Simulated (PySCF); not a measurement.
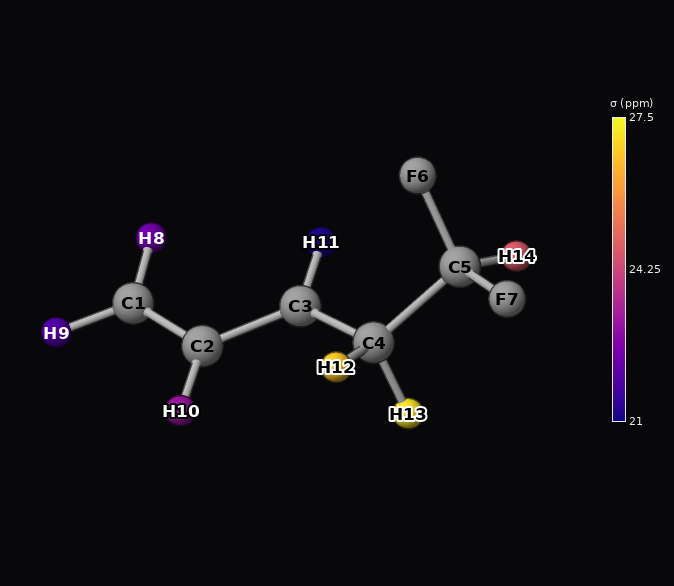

Atoms are coloured by their isotropic NMR shieldings (H only, the others grey). The species has charge +1 and is a spin singlet. Geometry: an image of a reaction path computed with GFN2-xTB, not a minimum. Method: GIAO PBE0/pcSseg-1 NMR shielding, non-relativistic, gas phase (PySCF 2.14.0).

**Which H atom is the most shielded (lowest chemical shift)?**

H13 (27.13 ppm).

**Which H atom is the least shielded (highest chemical shift)?**

H11 (21.13 ppm).

**How wide is the range of H shifts?**

6.00 ppm.

Give the isotropic NMR shieldings of the H atoms atom by atom.

```csv
atom,σ (ppm)
H8,22.37
H9,21.89
H10,23.12
H11,21.13
H12,26.73
H13,27.13
H14,24.67
```

Time and hardware: the PBE0/pcSseg-1 NMR shielding run behind this (14 atoms in its input) needed 40 s on one thread (processor not recorded).
